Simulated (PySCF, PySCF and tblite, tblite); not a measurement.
# C6H9BF2: a path driven as rotation about a bond, and NMR exchange

How fast is rotation about a bond in C6H9BF2 (`C=C(F)CCB/C=C/F`), and when do the exchanging lines merge?

Programs: PySCF 2.14.0 with density-fitted response routines of our own, and tblite 0.8.0. All values are computed, except where a source is named. Atoms count from 0 throughout.

## 1. The starting structure

18 atoms, charge 0, multiplicity 1; geometry from: force field or distance geometry start.

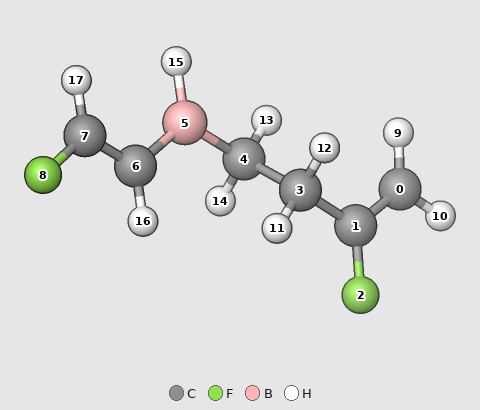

The starting geometry (carbon grey, fluorine green, boron pink, hydrogen white), atoms numbered.

## 2. GFN2-xTB relaxation, start minimum

The job: settings as JSON, then the geometry in Å.

```
{"job": {"xc": "GFN2-xTB", "basis": "xTB", "kind": "relax"}, "charge": 0, "multiplicity": 1}
C     -3.285300     0.073000     0.520000
C     -2.375300     0.391100    -0.404100
F     -2.737300     0.542400    -1.687700
C     -0.931500     0.611800    -0.022700
C     -0.254300    -0.720100     0.370400
B      1.273700    -0.498000     0.748300
C      2.322900    -0.045400    -0.336200
C      3.617400     0.124500    -0.024800
F      4.493500     0.505200    -0.989500
H     -3.032200    -0.038900     1.571900
H     -4.331800    -0.064900     0.223700
H     -0.406600     1.054400    -0.879800
H     -0.882000     1.324200     0.844000
H     -0.764800    -1.172700     1.233300
H     -0.309700    -1.421200    -0.487000
H      1.633600    -0.734600     1.864700
H      1.984200     0.129300    -1.345500
H      3.976700    -0.053800     0.979800
```

On the command line:

```sh
$ OMP_NUM_THREADS=1 python ens_run.py task.json out
```

The driver reads the study from task.json and runs its stages one after another.

What it wrote:

```text
step      E/eV     max force
  0    -763.43837    1.792
  1    -763.53963    0.889
  2    -763.59572    0.609
  3    -763.62112    0.341
  4    -763.63114    0.178
  5    -763.63566    0.189
  6    -763.64065    0.149
  7    -763.64423    0.139
  8    -763.64639    0.112
  9    -763.64822    0.108
 10    -763.64985    0.086
 11    -763.65111    0.089
 12    -763.65183    0.074
 13    -763.65231    0.061
 14    -763.65287    0.058
 15    -763.65361    0.065
 16    -763.65435    0.059
 17    -763.65486    0.049
 18    -763.65516    0.040
 19    -763.65540    0.039
 20    -763.65562    0.033
 21    -763.65578    0.029
 22    -763.65590    0.030
 23    -763.65602    0.029
 24    -763.65619    0.038
 25    -763.65639    0.042
 26    -763.65662    0.039
 27    -763.65691    0.051
 28    -763.65735    0.063
 29    -763.65809    0.083
 30    -763.65911    0.108
 31    -763.66016    0.102
 32    -763.66113    0.090
 33    -763.66220    0.076
 34    -763.66341    0.092
 35    -763.66464    0.108
 36    -763.66574    0.101
 37    -763.66677    0.079
 38    -763.66793    0.080
 39    -763.66932    0.098
 40    -763.67039    0.115
 41    -763.67008    0.202
 42    -763.67237    0.107
 43    -763.67330    0.081
 44    -763.67526    0.092
 45    -763.67699    0.103
 46    -763.67858    0.128
 47    -763.67977    0.124
 48    -763.68088    0.090
 49    -763.68190    0.077
 50    -763.68324    0.056
 51    -763.68389    0.055
 52    -763.68431    0.042
 53    -763.68465    0.041
 54    -763.68504    0.034
 55    -763.68534    0.041
 56    -763.68550    0.032
 57    -763.68559    0.030
 58    -763.68568    0.022
 59    -763.68580    0.031
 60    -763.68589    0.022
 61    -763.68595    0.021
 62    -763.68600    0.017
 63    -763.68608    0.027
 64    -763.68616    0.032
 65    -763.68624    0.022
 66    -763.68629    0.018
 67    -763.68633    0.016
 68    -763.68637    0.022
 69    -763.68643    0.026
 70    -763.68650    0.023
 71    -763.68655    0.023
 72    -763.68660    0.017
 73    -763.68665    0.015
 74    -763.68669    0.018
 75    -763.68673    0.015
 76    -763.68677    0.017
 77    -763.68682    0.016
 78    -763.68688    0.015
 79    -763.68693    0.017
 80    -763.68698    0.014
 81    -763.68703    0.019
 82    -763.68708    0.019
 83    -763.68713    0.020
 84    -763.68719    0.017
 85    -763.68725    0.022
 86    -763.68732    0.024
 87    -763.68738    0.020
 88    -763.68744    0.020
 89    -763.68750    0.022
 90    -763.68759    0.027
 91    -763.68770    0.028
 92    -763.68783    0.029
 93    -763.68796    0.025
 94    -763.68812    0.033
 95    -763.68835    0.036
 96    -763.68865    0.041
 97    -763.68894    0.040
 98    -763.68918    0.040
 99    -763.68940    0.041
100    -763.68970    0.052
101    -763.69020    0.065
102    -763.69069    0.064
103    -763.69123    0.074
104    -763.69172    0.089
105    -763.69230    0.072
106    -763.69298    0.061
107    -763.69365    0.055
108    -763.69437    0.067
109    -763.69509    0.074
110    -763.69561    0.079
111    -763.69667    0.108
112    -763.69780    0.080
113    -763.69955    0.061
114    -763.70046    0.067
115    -763.70140    0.070
116    -763.70229    0.063
117    -763.70295    0.106
118    -763.70407    0.068
119    -763.70489    0.078
120    -763.70604    0.104
121    -763.70781    0.132
122    -763.70905    0.103
123    -763.71105    0.118
124    -763.71388    0.198
125    -763.71692    0.135
126    -763.71910    0.194
127    -763.72199    0.196
128    -763.72535    0.156
129    -763.72735    0.126
130    -763.72959    0.096
131    -763.73288    0.091
132    -763.73391    0.112
133    -763.73470    0.078
134    -763.73474    0.170
135    -763.73593    0.047
136    -763.73633    0.041
137    -763.73729    0.057
138    -763.73789    0.054
139    -763.73841    0.055
140    -763.73878    0.042
141    -763.73899    0.043
142    -763.73917    0.034
143    -763.73935    0.027
144    -763.73947    0.028
145    -763.73957    0.026
146    -763.73966    0.025
147    -763.73976    0.022
148    -763.73986    0.025
149    -763.73996    0.024
150    -763.74005    0.022
151    -763.74012    0.022
152    -763.74019    0.025
153    -763.74028    0.026
154    -763.74042    0.027
155    -763.74057    0.035
156    -763.74075    0.031
157    -763.74095    0.029
158    -763.74112    0.026
159    -763.74122    0.018
160    -763.74128    0.016
161    -763.74132    0.012
162    -763.74136    0.014
163    -763.74139    0.012
164    -763.74141    0.015
165    -763.74144    0.014
166    -763.74147    0.014
167    -763.74152    0.016
168    -763.74158    0.016
169    -763.74164    0.021
170    -763.74172    0.024
171    -763.74182    0.024
172    -763.74194    0.020
173    -763.74208    0.027
174    -763.74223    0.029
175    -763.74236    0.025
176    -763.74247    0.022
177    -763.74255    0.021
178    -763.74262    0.022
179    -763.74268    0.028
180    -763.74274    0.018
181    -763.74279    0.011
182    -763.74282    0.010
183    -763.74284    0.008
184    -763.74286    0.007
185    -763.74287    0.007
186    -763.74287    0.008
187    -763.74289    0.008
188    -763.74290    0.008
189    -763.74291    0.005
190    -763.74291    0.007
191    -763.74293    0.009
192    -763.74294    0.009
193    -763.74296    0.010
194    -763.74297    0.009
195    -763.74299    0.009
196    -763.74301    0.011
197    -763.74304    0.013
198    -763.74308    0.014
199    -763.74313    0.015
200    -763.74317    0.015
201    -763.74322    0.014
202    -763.74327    0.015
203    -763.74331    0.017
204    -763.74334    0.013
205    -763.74337    0.021
206    -763.74339    0.010
207    -763.74340    0.008
208    -763.74340    0.005
209    -763.74341    0.005
210    -763.74341    0.005
211    -763.74341    0.003
```

The energy fell by 0.305 eV, and the atoms moved 0.83 Å (root mean square).

## 3. Relaxed scan, rotation

The job: settings as JSON, then the geometry in Å.

```
{"job": {"xc": "GFN2-xTB", "basis": "xTB", "coordinate": [["t", [4, 5, 6, 7], 0.25], ["t", [4, 5, 6, 16], 0.25], ["t", [15, 5, 6, 7], 0.25], ["t", [15, 5, 6, 16], 0.25]], "kind": "drive"}, "charge": 0, "multiplicity": 1}
C     -3.321712     0.635677     0.442302
C     -2.373976     0.078717    -0.286659
F     -2.717724    -0.849639    -1.216374
C     -0.900121     0.306004    -0.220130
C     -0.188741    -0.911587     0.393373
B      1.380342    -0.863438     0.495604
C      2.210226     0.336497    -0.002527
C      3.536770     0.357320     0.074857
F      4.270503     1.393234    -0.354039
H     -3.081155     1.370501     1.186427
H     -4.356620     0.375189     0.312290
H     -0.528517     0.465597    -1.234900
H     -0.706472     1.198000     0.374551
H     -0.606614    -1.092285     1.389535
H     -0.468901    -1.798783    -0.184839
H      1.936717    -1.779452     0.969264
H      1.745682     1.213011    -0.436958
H      4.161552    -0.428246     0.477069
```

What it wrote:

```text
point  coordinate     E/eV
  0    -74.400     -763.73099
  1    -59.400     -763.71189
  2    -44.600     -763.67608
  3    -29.500     -763.64464
  4    -14.400     -763.61675
  5      0.800     -763.60599
  6     16.000     -763.62562
  7     31.000     -763.64845
  8     45.800     -763.66156
  9     60.600     -763.65309
 10     75.500     -763.62840
 11     90.600     -763.60498
```

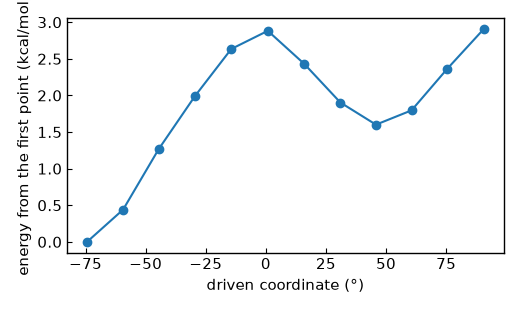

Energy along the scan.

## 4. Nudged elastic band, leg 1

Changed since step 3:

```diff
@@ -1,2 +1,2 @@
-{"job": {"xc": "GFN2-xTB", "basis": "xTB", "coordinate": [["t", [4, 5, 6, 7], 0.25], ["t", [4, 5, 6, 16], 0.25], ["t", [15, 5, 6, 7], 0.25], ["t", [15, 5, 6, 16], 0.25]], "kind": "drive"}, "charge": 0, "multiplicity": 1}
+{"job": {"xc": "GFN2-xTB", "basis": "xTB", "kind": "neb"}, "charge": 0, "multiplicity": 1}
 C     -3.321712     0.635677     0.442302
```

What it wrote:

```text
image   E - E0 / eV
  0       0.0000
  1       0.0306
  2       0.1002
  3       0.1410
  4       0.1056
  5       0.0757
  6       0.0639
```

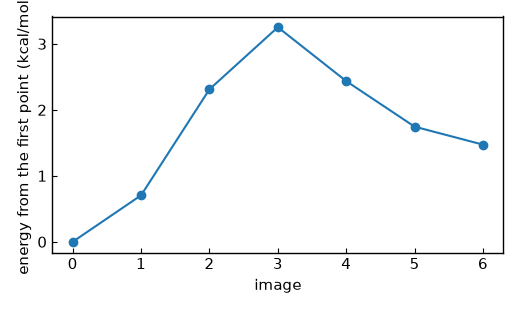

Energy along the band.

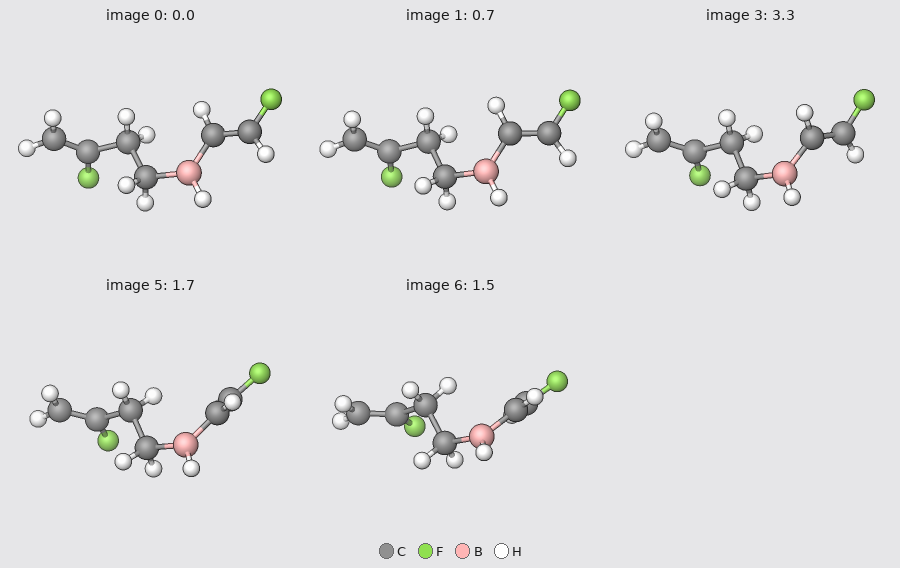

Images along the band, with energies in kcal/mol.

## 5. Saddle search, leg 1

The job: settings as JSON, then the geometry in Å.

```
{"job": {"xc": "GFN2-xTB", "basis": "xTB", "kind": "saddle"}, "charge": 0, "multiplicity": 1}
C     -3.245755     0.585424     0.029327
C     -2.188600     0.066650    -0.566169
F     -2.367836    -0.836848    -1.563102
C     -0.748002     0.307338    -0.256523
C     -0.146369    -0.902886     0.478608
B      1.360939    -0.797456     0.915238
C      2.292779     0.319341     0.383731
C      3.105542     0.318500    -0.654915
F      3.867328     1.390779    -0.967113
H     -3.131145     1.297669     0.823647
H     -4.245028     0.317563    -0.262157
H     -0.203708     0.473036    -1.188288
H     -0.664581     1.199629     0.362499
H     -0.786739    -1.146921     1.331031
H     -0.218398    -1.774310    -0.183675
H      1.774377    -1.562730     1.700828
H      2.281083     1.234372     0.970957
H      3.264114    -0.489149    -1.353924
```

What it wrote:

```text
step      E/eV     max force
  0    -763.60238   0.0367
  1    -763.60731   0.0625
  2    -763.61058   0.1596
  3    -763.60884   0.0413
  4    -763.61147   0.0442
  5    -763.61290   0.0371
  6    -763.61355   0.0218
  7    -763.61359   0.0037
lowest wavenumbers (cm-1): -110.9 23.0 53.3 66.8 108.3 166.4
```

Point group C1; 1 imaginary mode, 111i cm⁻¹, carried by C7, H17, H16, C6. Steps downhill from it reached both ends.

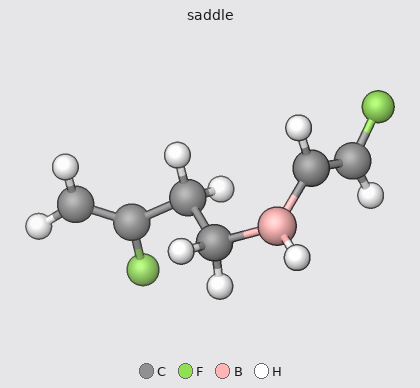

The saddle point.

## 6. Shieldings, start: PBE0/pcSseg-1 in chloroform

The job: settings as JSON, then the geometry in Å.

```
{"job": {"kind": "nmr", "xc": "PBE0", "basis": "pcSseg-1", "solvent": "chloroform", "pop": false}, "charge": 0, "multiplicity": 1}
C     -3.321712     0.635677     0.442302
C     -2.373976     0.078717    -0.286659
F     -2.717724    -0.849639    -1.216374
C     -0.900121     0.306004    -0.220130
C     -0.188741    -0.911587     0.393373
B      1.380342    -0.863438     0.495604
C      2.210226     0.336497    -0.002527
C      3.536770     0.357320     0.074857
F      4.270503     1.393234    -0.354039
H     -3.081155     1.370501     1.186427
H     -4.356620     0.375189     0.312290
H     -0.528517     0.465597    -1.234900
H     -0.706472     1.198000     0.374551
H     -0.606614    -1.092285     1.389535
H     -0.468901    -1.798783    -0.184839
H      1.936717    -1.779452     0.969264
H      1.745682     1.213011    -0.436958
H      4.161552    -0.428246     0.477069
```

What it wrote:

```text
coarse grid: 15360 points
cycle   1  E = -457.8210373387  dE =  1.052e+00  |g| = 7.067e-01  |ddm| = 3.698e+00
cycle   2  E = -457.7440197285  dE =  7.702e-02  |g| = 9.493e-01  |ddm| = 1.046e+00
cycle   3  E = -457.9208855029  dE = -1.769e-01  |g| = 1.050e-01  |ddm| = 6.308e-01
cycle   4  E = -457.9234123720  dE = -2.527e-03  |g| = 3.800e-02  |ddm| = 1.087e-01
cycle   5  E = -457.9237169050  dE = -3.045e-04  |g| = 1.219e-02  |ddm| = 3.266e-02
cycle   6  E = -457.9237440364  dE = -2.713e-05  |g| = 3.870e-03  |ddm| = 1.129e-02
cycle   7  E = -457.9237471107  dE = -3.074e-06  |g| = 6.639e-04  |ddm| = 2.944e-03
final grid: 150016 points
cycle   8  E = -457.9882578151  dE = -5.701e-05  |g| = 9.222e-03  |ddm| = 3.763e-02
cycle   9  E = -457.9882496231  dE =  8.192e-06  |g| = 1.173e-02  |ddm| = 1.558e-02
cycle  10  E = -457.9882781386  dE = -2.852e-05  |g| = 1.555e-03  |ddm| = 8.406e-03
cycle  11  E = -457.9882785330  dE = -3.944e-07  |g| = 2.191e-04  |ddm| = 1.162e-03
cycle  12  E = -457.9882785400  dE = -7.065e-09  |g| = 1.126e-04  |ddm| = 2.421e-04
cycle  13  E = -457.9882785431  dE = -3.061e-09  |g| = 3.073e-05  |ddm| = 1.041e-04
cycle  14  E = -457.9882785433  dE = -2.000e-10  |g| = 7.388e-06  |ddm| = 2.594e-05
converged SCF energy = -457.9882785433

GIAO shielding tensors (ppm)
atom      isotropic    diamagn.    paramagn.     s11        s22        s33       span
  0 C       93.624     256.997    -163.373     -2.649    125.141    158.379    161.028
  1 C        4.380     252.039    -247.658   -111.633     56.444     68.331    179.964
  2 F      274.691     476.505    -201.814    172.686    288.676    362.712    190.026
  3 C      153.632     250.155     -96.523    141.833    144.711    174.352     32.519
  4 C      154.791     253.162     -98.371    130.303    162.876    171.194     40.891
  5 B       27.618     190.229    -162.611    -42.374      1.949    123.278    165.652
  6 C       68.310     259.301    -190.991    -30.834     63.350    172.412    203.246
  7 C       -0.221     248.999    -249.220   -106.308     39.473     66.172    172.481
  8 F      230.992     469.585    -238.593    106.323    216.121    370.532    264.209
  9 H       27.081      32.041      -4.960     24.843     25.485     30.914      6.071
 10 H       26.928      27.586      -0.658     23.892     25.202     31.688      7.797
 11 H       29.178      32.683      -3.506     24.929     29.041     33.563      8.635
 12 H       29.227      34.334      -5.106     24.614     29.823     33.245      8.631
 13 H       30.076      32.081      -2.005     25.774     29.419     35.036      9.262
 14 H       29.596      31.715      -2.119     24.677     29.910     34.200      9.523
 15 H       24.746      31.040      -6.294     19.807     26.675     27.757      7.950
 16 H       25.047      33.837      -8.790     20.327     23.426     31.387     11.061
 17 H       24.003      27.871      -3.868     21.372     23.396     27.241      5.869
```

Wall time 43 s (1 thread of Intel Xeon Platinum 8259CL at 2.50GHz, shared host); peak memory 1 GiB.

Key values: HOMO -7.30 eV, LUMO -1.66 eV; dipole 1.83 D.

## 7. Shieldings, saddle of leg 1: PBE0/pcSseg-1 in chloroform

The job: settings as JSON, then the geometry in Å.

```
{"job": {"kind": "nmr", "xc": "PBE0", "basis": "pcSseg-1", "solvent": "chloroform", "pop": false}, "charge": 0, "multiplicity": 1}
C     -3.222664     0.638127    -0.077657
C     -2.147057     0.048118    -0.561891
F     -2.294024    -0.930186    -1.492568
C     -0.717389     0.284397    -0.202842
C     -0.140715    -0.915788     0.566327
B      1.396909    -0.878487     0.891436
C      2.290415     0.291329     0.410571
C      3.006499     0.391596    -0.692301
F      3.735565     1.493067    -0.978564
H     -3.138832     1.412991     0.660000
H     -4.208726     0.366962    -0.409163
H     -0.143924     0.429624    -1.121198
H     -0.645630     1.189698     0.398604
H     -0.720253    -1.060212     1.483438
H     -0.325275    -1.822221    -0.021771
H      1.856772    -1.737921     1.541844
H      2.320083     1.149900     1.076521
H      3.098245    -0.350993    -1.470785
```

What it wrote:

```text
coarse grid: 15360 points
cycle   1  E = -457.8144373494  dE =  1.044e+00  |g| = 6.891e-01  |ddm| = 3.705e+00
cycle   2  E = -457.7603074886  dE =  5.413e-02  |g| = 8.878e-01  |ddm| = 9.822e-01
cycle   3  E = -457.9060637767  dE = -1.458e-01  |g| = 9.763e-02  |ddm| = 5.733e-01
cycle   4  E = -457.9081847888  dE = -2.121e-03  |g| = 3.519e-02  |ddm| = 1.000e-01
cycle   5  E = -457.9084581073  dE = -2.733e-04  |g| = 1.046e-02  |ddm| = 3.094e-02
cycle   6  E = -457.9084777038  dE = -1.960e-05  |g| = 3.795e-03  |ddm| = 9.791e-03
cycle   7  E = -457.9084806990  dE = -2.995e-06  |g| = 6.215e-04  |ddm| = 2.813e-03
final grid: 150016 points
cycle   8  E = -457.9734192370  dE = -5.238e-05  |g| = 9.128e-03  |ddm| = 3.068e-02
cycle   9  E = -457.9734099042  dE =  9.333e-06  |g| = 1.189e-02  |ddm| = 1.577e-02
cycle  10  E = -457.9734388556  dE = -2.895e-05  |g| = 1.467e-03  |ddm| = 8.621e-03
cycle  11  E = -457.9734392266  dE = -3.710e-07  |g| = 2.404e-04  |ddm| = 1.142e-03
cycle  12  E = -457.9734392359  dE = -9.307e-09  |g| = 1.246e-04  |ddm| = 2.624e-04
cycle  13  E = -457.9734392397  dE = -3.721e-09  |g| = 2.903e-05  |ddm| = 1.072e-04
cycle  14  E = -457.9734392398  dE = -1.758e-10  |g| = 8.187e-06  |ddm| = 2.462e-05
converged SCF energy = -457.9734392398

GIAO shielding tensors (ppm)
atom      isotropic    diamagn.    paramagn.     s11        s22        s33       span
  0 C       93.083     257.085    -164.002     -3.966    124.873    158.342    162.308
  1 C        4.884     252.775    -247.891   -110.825     57.064     68.414    179.240
  2 F      275.439     477.422    -201.984    173.547    288.916    363.853    190.306
  3 C      153.142     250.702     -97.560    139.617    143.662    176.145     36.528
  4 C      150.953     253.850    -102.897    124.494    159.143    169.221     44.727
  5 B       13.007     189.266    -176.259    -61.610    -19.533    120.162    181.772
  6 C       66.922     262.218    -195.296    -29.036     90.096    139.706    168.742
  7 C       33.790     250.744    -216.954    -59.813     76.613     84.569    144.382
  8 F      276.141     470.734    -194.593    163.368    297.890    367.164    203.796
  9 H       27.064      32.120      -5.056     24.808     25.454     30.929      6.121
 10 H       26.907      28.066      -1.158     23.820     25.152     31.751      7.932
 11 H       29.010      33.714      -4.704     24.495     28.627     33.909      9.414
 12 H       29.435      34.650      -5.215     24.876     29.914     33.514      8.639
 13 H       29.769      31.809      -2.040     25.574     29.049     34.684      9.110
 14 H       29.641      31.834      -2.193     25.113     29.621     34.188      9.075
 15 H       23.601      29.008      -5.407     18.339     25.918     26.545      8.205
 16 H       25.609      30.510      -4.901     22.245     26.773     27.808      5.564
 17 H       25.347      30.081      -4.734     22.612     25.008     28.421      5.808
```

Run time: 59 s. Hardware: 1 thread of Intel Xeon Platinum 8259CL at 2.50GHz, shared host; peak memory 1 GiB.

In short: HOMO -7.15 eV, LUMO -1.25 eV; dipole 1.58 D.

The fields below are evaluated on a grid from the run's orbitals.

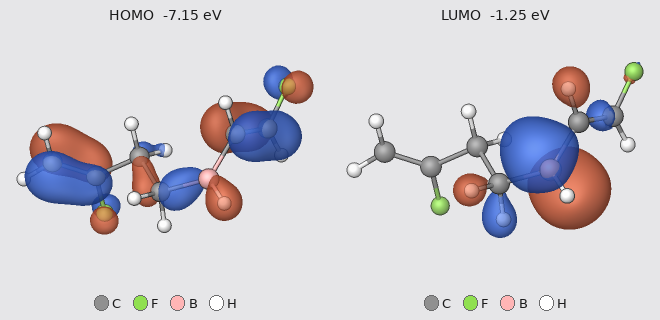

PBE0/pcSseg-1 orbitals near the gap, drawn at the value that encloses 70 % of each; the two colours are the two signs.

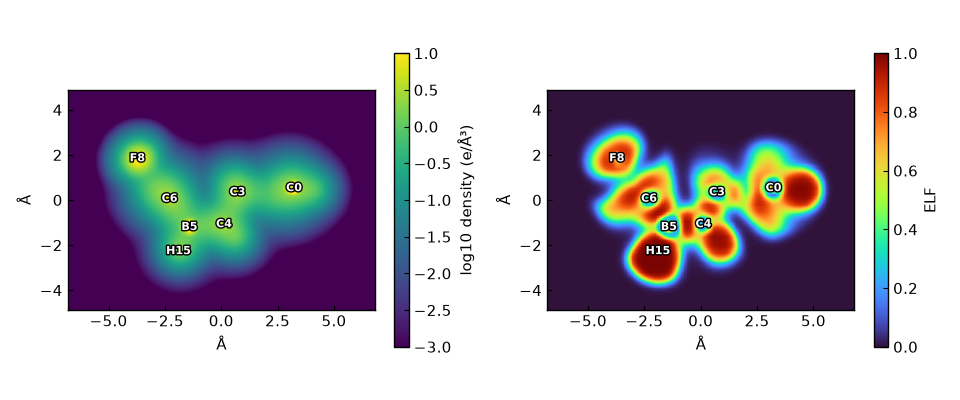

Density (left) and ELF (right) in a plane through or near 7 of the atoms.

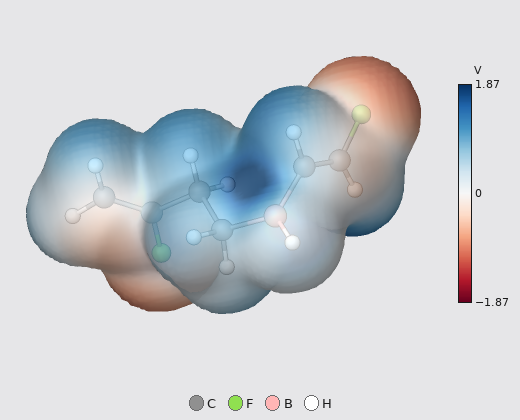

Electrostatic potential on the surface of density 0.002 e/bohr³; red is low, blue high. It runs from -0.93 V near F2 to 1.87 V near B5.

[end of part 1 of 2]
